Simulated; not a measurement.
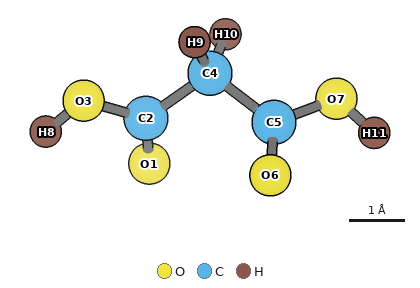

Figure 1. The starting structure (ball-and-stick view, seen on its broad side; atoms are numbered from 1 in the order of the input).

**Geometry relaxation of C₃H₄O₄ (part 1 of 2)**

System: C₃H₄O₄.
Method: RKS PBE0-D4/def2-TZVPP.

Figures and captions count atoms from 1; the log counts them from 0 in places.

**What the program printed**
```
The last accepted step is kept in [file] (removed where the run ends without a failure and the disk answers)
Engine: dft, aarch64-unknown-linux-gnu
Functional definition: PBE0
  parameter a = 0.25
  parameter kappa = 0.804
  parameter beta = 0.06672455060314922
  exchange = (1 - a)*pbe_x(kappa = kappa, mu = beta*pi^2/3) + a*exact_x
  correlation = pbe_c(beta = beta)
1380 factors; their error is unknown
mean field evaluation 1: about -11348.1010 eV, gradient 7.6e1 eV
mean field evaluation 2: about -11338.4633 eV, gradient 1.1e2 eV
mean field evaluation 4: about -11357.4937 eV, gradient 5.2e0 eV
mean field evaluation 8: about -11357.5398 eV, gradient 3.4e-1 eV
mean field evaluation 16: about -11357.5598 eV, gradient 4.9e-4 eV
mean field -11357.55980975 eV, -417.3826245779 hartree, gradient 2.2e-5 eV, S^2 0.000000; 0 other end points of the search recorded, 0 dependent functions left out
the calculation of the forces begins
reference -11357.55983756 eV, -417.3826255999 hartree; 27, 27 occupied and 246, 246 virtual orbitals, 1380 factors
relax step   1: F+E_penalty+E_count = -11357.74093159 eV  Δ(F+E_penalty+E_count) = +0.000e0 eV  max|allowed force component| = 1.182e0 eV/Å  Δτ_max = 0.0000 Å  (31 SCF iters, accepted)
these checks for a lower state are left out or cut short: starts, cluster_reference, orbital_swaps, neighbouring_geometries, increment
1380 factors; their error is unknown
mean field -11357.61955750 eV, -417.3848202672 hartree, gradient 2.0e-5 eV, S^2 0.000000; 0 other end points of the search recorded, 0 dependent functions left out
[... from here on the field's lines of each further geometry are left out, up to the last ...]
relax step   2: F+E_penalty+E_count = -11357.80158366 eV  Δ(F+E_penalty+E_count) = -6.065e-2 eV  max|allowed force component| = 2.925e-1 eV/Å  Δτ_max = 0.0194 Å  (34 SCF iters, accepted)
relax step   3: F+E_penalty+E_count = -11357.80532682 eV  Δ(F+E_penalty+E_count) = -3.743e-3 eV  max|allowed force component| = 1.948e-1 eV/Å  Δτ_max = 0.0128 Å  (33 SCF iters, accepted)
relax step   4: F+E_penalty+E_count = -11357.80679295 eV  Δ(F+E_penalty+E_count) = -1.466e-3 eV  max|allowed force component| = 7.093e-2 eV/Å  Δτ_max = 0.0100 Å  (34 SCF iters, accepted)
relax step   5: F+E_penalty+E_count = -11357.80685413 eV  Δ(F+E_penalty+E_count) = -6.118e-5 eV  max|allowed force component| = 6.775e-2 eV/Å  Δτ_max = 0.0067 Å  (34 SCF iters, accepted)
relax step   6: F+E_penalty+E_count = -11357.80712027 eV  Δ(F+E_penalty+E_count) = -2.661e-4 eV  max|allowed force component| = 8.117e-3 eV/Å  Δτ_max = 0.0034 Å  (35 SCF iters, accepted)
relax step   7: F+E_penalty+E_count = -11357.80715138 eV  Δ(F+E_penalty+E_count) = -3.111e-5 eV  max|allowed force component| = 2.184e-3 eV/Å  Δτ_max = 0.0054 Å  (35 SCF iters, accepted)
relax step   8: F+E_penalty+E_count = -11357.80716284 eV  Δ(F+E_penalty+E_count) = -1.146e-5 eV  max|allowed force component| = 3.919e-3 eV/Å  Δτ_max = 0.0048 Å  (34 SCF iters, accepted)
relax step   9: F+E_penalty+E_count = -11357.80718989 eV  Δ(F+E_penalty+E_count) = -2.705e-5 eV  max|allowed force component| = 9.401e-3 eV/Å  Δτ_max = 0.0113 Å  (34 SCF iters, accepted)
relax step  10: F+E_penalty+E_count = -11357.78506485 eV  Δ(F+E_penalty+E_count) = +2.213e-2 eV  max|allowed force component| = 7.797e-1 eV/Å  Δτ_max = 0.1954 Å  (39 SCF iters, rejected (line search))
relax step  11: F+E_penalty+E_count = -11357.80721231 eV  Δ(F+E_penalty+E_count) = -2.242e-5 eV  max|allowed force component| = 1.006e-2 eV/Å  Δτ_max = 0.0037 Å  (35 SCF iters, accepted)
relax step  12: F+E_penalty+E_count = -11357.80723577 eV  Δ(F+E_penalty+E_count) = -2.346e-5 eV  max|allowed force component| = 1.212e-2 eV/Å  Δτ_max = 0.0039 Å  (35 SCF iters, accepted)
relax step  13: F+E_penalty+E_count = -11357.80064049 eV  Δ(F+E_penalty+E_count) = +6.595e-3 eV  max|allowed force component| = 5.266e-1 eV/Å  Δτ_max = 0.1461 Å  (38 SCF iters, rejected (line search))
relax step  14: F+E_penalty+E_count = -11357.80725765 eV  Δ(F+E_penalty+E_count) = -2.188e-5 eV  max|allowed force component| = 1.880e-2 eV/Å  Δτ_max = 0.0064 Å  (35 SCF iters, accepted)
relax step  15: F+E_penalty+E_count = -11357.80766948 eV  Δ(F+E_penalty+E_count) = -4.118e-4 eV  max|allowed force component| = 1.848e-2 eV/Å  Δτ_max = 0.0336 Å  (33 SCF iters, accepted)
relax step  16: F+E_penalty+E_count = -11357.80728891 eV  Δ(F+E_penalty+E_count) = +3.806e-4 eV  max|allowed force component| = 3.087e-1 eV/Å  Δτ_max = 0.1120 Å  (40 SCF iters, rejected (line search))
relax step  17: F+E_penalty+E_count = -11357.80535120 eV  Δ(F+E_penalty+E_count) = +2.318e-3 eV  max|allowed force component| = 1.331e-1 eV/Å  Δτ_max = 0.0560 Å  (34 SCF iters, rejected (line search))
relax step  18: F+E_penalty+E_count = -11357.80825018 eV  Δ(F+E_penalty+E_count) = -5.807e-4 eV  max|allowed force component| = 1.062e-2 eV/Å  Δτ_max = 0.0270 Å  (34 SCF iters, accepted)
relax step  19: F+E_penalty+E_count = -11357.80946815 eV  Δ(F+E_penalty+E_count) = -1.218e-3 eV  max|allowed force component| = 9.148e-2 eV/Å  Δτ_max = 0.0549 Å  (32 SCF iters, accepted)
relax step  20: F+E_penalty+E_count = -11357.80883105 eV  Δ(F+E_penalty+E_count) = +6.371e-4 eV  max|allowed force component| = 3.229e-1 eV/Å  Δτ_max = 0.0792 Å  (34 SCF iters, rejected (line search))
relax step  21: F+E_penalty+E_count = -11357.80947597 eV  Δ(F+E_penalty+E_count) = -7.829e-6 eV  max|allowed force component| = 1.927e-1 eV/Å  Δτ_max = 0.0396 Å  (34 SCF iters, accepted)
relax step  22: F+E_penalty+E_count = -11357.81201896 eV  Δ(F+E_penalty+E_count) = -2.543e-3 eV  max|allowed force component| = 1.316e-1 eV/Å  Δτ_max = 0.0420 Å  (32 SCF iters, accepted)
relax step  23: F+E_penalty+E_count = -11357.81535388 eV  Δ(F+E_penalty+E_count) = -3.335e-3 eV  max|allowed force component| = 1.070e-1 eV/Å  Δτ_max = 0.0617 Å  (32 SCF iters, accepted)
relax step  24: F+E_penalty+E_count = -11357.81787606 eV  Δ(F+E_penalty+E_count) = -2.522e-3 eV  max|allowed force component| = 3.860e-1 eV/Å  Δτ_max = 0.0934 Å  (33 SCF iters, accepted)
relax step  25: F+E_penalty+E_count = -11357.82087298 eV  Δ(F+E_penalty+E_count) = -2.997e-3 eV  max|allowed force component| = 1.875e-1 eV/Å  Δτ_max = 0.0064 Å  (35 SCF iters, accepted)
relax step  26: F+E_penalty+E_count = -11357.83031809 eV  Δ(F+E_penalty+E_count) = -9.445e-3 eV  max|allowed force component| = 4.032e-2 eV/Å  Δτ_max = 0.1267 Å  (39 SCF iters, accepted)
relax step  27: F+E_penalty+E_count = -11357.81954138 eV  Δ(F+E_penalty+E_count) = +1.078e-2 eV  max|allowed force component| = 1.087e0 eV/Å  Δτ_max = 0.1940 Å  (39 SCF iters, rejected (line search))
relax step  28: F+E_penalty+E_count = -11357.83310744 eV  Δ(F+E_penalty+E_count) = -2.789e-3 eV  max|allowed force component| = 1.183e-1 eV/Å  Δτ_max = 0.0970 Å  (34 SCF iters, accepted)
relax step  29: F+E_penalty+E_count = -11357.83488182 eV  Δ(F+E_penalty+E_count) = -1.774e-3 eV  max|allowed force component| = 4.370e-1 eV/Å  Δτ_max = 0.0984 Å  (33 SCF iters, accepted)
relax step  30: F+E_penalty+E_count = -11357.83937854 eV  Δ(F+E_penalty+E_count) = -4.497e-3 eV  max|allowed force component| = 2.024e-1 eV/Å  Δτ_max = 0.1500 Å  (40 SCF iters, accepted)
relax step  31: F+E_penalty+E_count = -11357.84092695 eV  Δ(F+E_penalty+E_count) = -1.548e-3 eV  max|allowed force component| = 2.057e-1 eV/Å  Δτ_max = 0.0608 Å  (33 SCF iters, accepted)
relax step  32: F+E_penalty+E_count = -11357.84241892 eV  Δ(F+E_penalty+E_count) = -1.492e-3 eV  max|allowed force component| = 4.288e-2 eV/Å  Δτ_max = 0.0463 Å  (34 SCF iters, accepted)
relax step  33: F+E_penalty+E_count = -11357.84259004 eV  Δ(F+E_penalty+E_count) = -1.711e-4 eV  max|allowed force component| = 2.884e-2 eV/Å  Δτ_max = 0.0133 Å  (34 SCF iters, accepted)
relax step  34: F+E_penalty+E_count = -11357.84263109 eV  Δ(F+E_penalty+E_count) = -4.105e-5 eV  max|allowed force component| = 8.723e-2 eV/Å  Δτ_max = 0.0535 Å  (32 SCF iters, accepted)
relax step  35: F+E_penalty+E_count = -11357.84249714 eV  Δ(F+E_penalty+E_count) = +1.339e-4 eV  max|allowed force component| = 1.037e-1 eV/Å  Δτ_max = 0.0085 Å  (34 SCF iters, rejected (line search))
relax step  36: F+E_penalty+E_count = -11357.84290513 eV  Δ(F+E_penalty+E_count) = -2.740e-4 eV  max|allowed force component| = 2.584e-3 eV/Å  Δτ_max = 0.0041 Å  (35 SCF iters, accepted)
relax step  37: F+E_penalty+E_count = -11357.84290987 eV  Δ(F+E_penalty+E_count) = -4.741e-6 eV  max|allowed force component| = 2.018e-3 eV/Å  Δτ_max = 0.0036 Å  (36 SCF iters, accepted)
the calculation of the forces begins
reference -11357.65941489 eV, -417.3862849992 hartree; 27, 27 occupied and 246, 246 virtual orbitals, 1380 factors
relax step  38: F+E_penalty+E_count = -11357.84291108 eV  Δ(F+E_penalty+E_count) = -1.208e-6 eV  max|allowed force component| = 1.490e-3 eV/Å  Δτ_max = 0.0021 Å  (36 SCF iters, accepted)
1380 factors; their error is unknown
mean field evaluation 288: about -11357.6590 eV, gradient 5.7e-1 eV
```

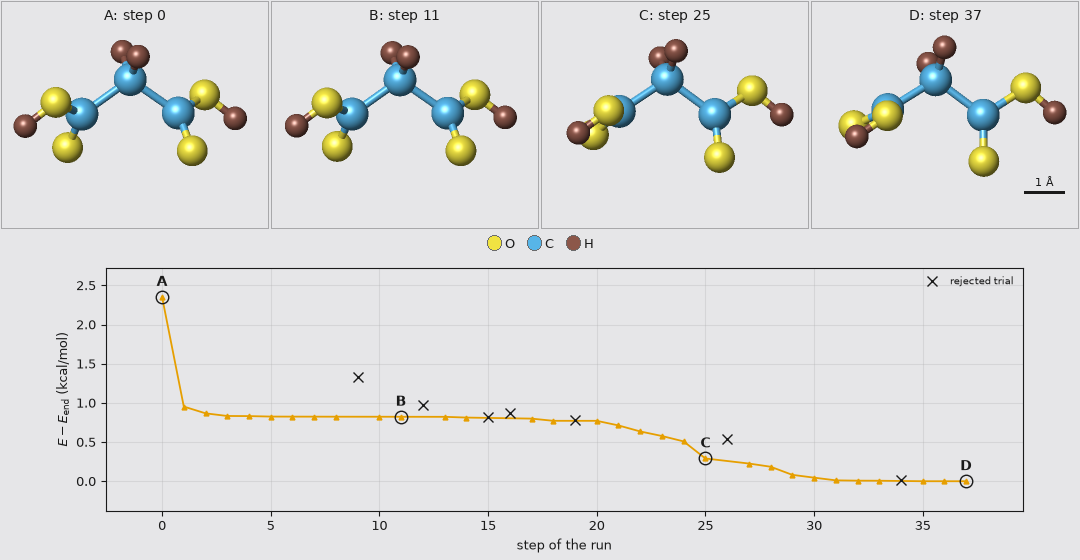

Figure 2. Frames of the relaxation (ball-and-stick view, seen at a tilt) above the curves, on which the letters mark them (the first geometry is step 0 here and step 1 in the log).

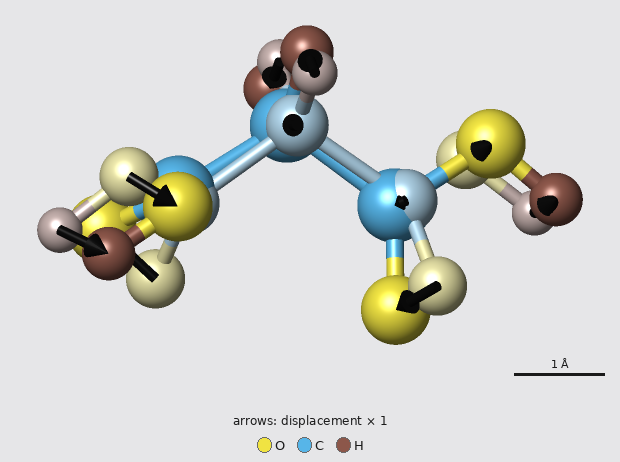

Figure 3. Start (faint) and end (solid) with the displacements as black arrows, at true length (ball-and-stick view, seen at a tilt). The two geometries are laid on each other by the best rigid fit. The largest move after the best rigid fit is that of O1, 0.82 Å. By element the largest moves are O 0.82 Å, H 0.75 Å, C 0.32 Å. Among the contacts that change: O3–H8 0.983 → 0.965 Å, C4–H10 1.107 → 1.090 Å, C2–C4 1.521 → 1.504 Å, C5–O6 1.213 → 1.197 Å. The energy falls by 2.35 kcal/mol in 37 geometry steps. Largest force component: 1.2 eV/Å at the start, 0.0015 eV/Å at the end. The line search rejected the trial steps at points 9, 12, 15, 16, 19, 26, 34 (counted from 0) and went back. (Atoms are counted from 1 in the order of the input.)

```
mean field -11357.65938744 eV, -417.3862839904 hartree, gradient 2.1e-5 eV, S^2 0.000000; 1 other end points of the search recorded, 0 dependent functions left out
the calculation of the forces begins
reference -11357.65941489 eV, -417.3862849992 hartree; 27, 27 occupied and 246, 246 virtual orbitals, 1380 factors
Total energy: -11357.84293853 eV, -417.3930293684 hartree
Atom 0 at    -1.734646    -0.100305    -1.465496 Å, force    -0.000041    -0.000427    -0.000247 eV/Å
Atom 1 at    -1.257807     0.251149    -0.424898 Å, force    -0.000016     0.001155     0.000222 eV/Å
Atom 2 at    -1.898691     0.179461     0.748370 Å, force    -0.000519    -0.000422     0.000732 eV/Å
Atom 3 at     0.119317     0.833888    -0.264895 Å, force     0.001239    -0.000371    -0.000614 eV/Å
Atom 4 at     1.097887    -0.199214     0.232219 Å, force    -0.000270     0.000768     0.000499 eV/Å
Atom 5 at     0.852346    -1.350373     0.449260 Å, force    -0.000207    -0.001490     0.000023 eV/Å
Atom 6 at     2.314129     0.342240     0.396167 Å, force     0.000995     0.001121    -0.000222 eV/Å
Atom 7 at    -2.750127    -0.243234     0.579976 Å, force    -0.000021    -0.000010    -0.000453 eV/Å
Atom 8 at     0.111048     1.668562     0.438147 Å, force    -0.000077     0.000192     0.000023 eV/Å
Atom 9 at     0.464092     1.203468    -1.230367 Å, force    -0.000432    -0.000179     0.000195 eV/Å
Atom 10 at     2.896812    -0.364942     0.700657 Å, force    -0.000651    -0.000335    -0.000159 eV/Å
Dipole moment:     0.225228     0.357297     0.286901 e Å
```

Timing: the PBE0-D4/def2-TZVPP relaxation behind this (11 atoms in its input) took 3.7 min of wall time on 4 threads of Arm Neoverse V1, with a peak memory of 0.82 GiB. Launch command: `dft run input.yaml --threads 4 --pin off --max-ram 10240MiB --backend cpu --events-out ev --progress --plain --runs-dir out`. The host was shared, so the time is rough. The program was a development build.
